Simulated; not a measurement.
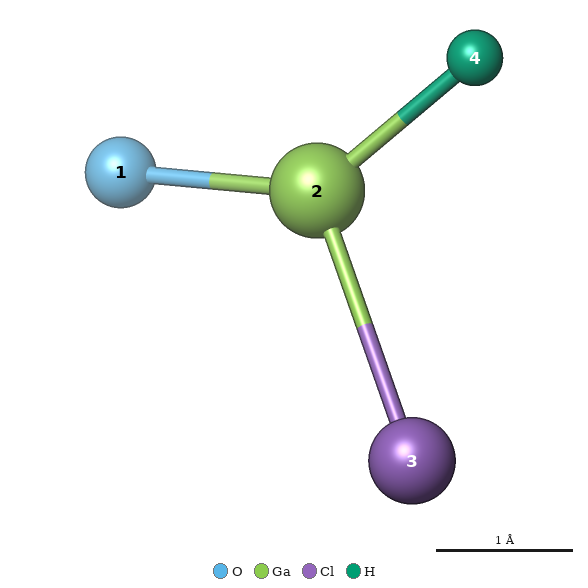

Orthographic view. Depth is shown by fading: the farther an atom, the more it takes the colour of the background. The species has charge −1 and is a spin singlet. The geometry was computed by an optimisation with PBE0-D4/def2-TZVPD. No frequency run is at hand to confirm it as a minimum.

Give the geometry as a Z-matrix, atoms in numerical order, with these reference atoms: 2 to 1; 3 to 2, 1; 4 to 2, 1, 3.

```
O  
Ga   1   1.693
Cl   2   2.288   1   121.9
H    2   1.582   1   136.2   3   180.0
```

Run time: the PBE0-D4/def2-TZVPD relaxation behind this (4 atoms in its input) took 20 s (wall time) on 2 threads of Intel Xeon Platinum 8375C. The host was shared, and the program was a development build.
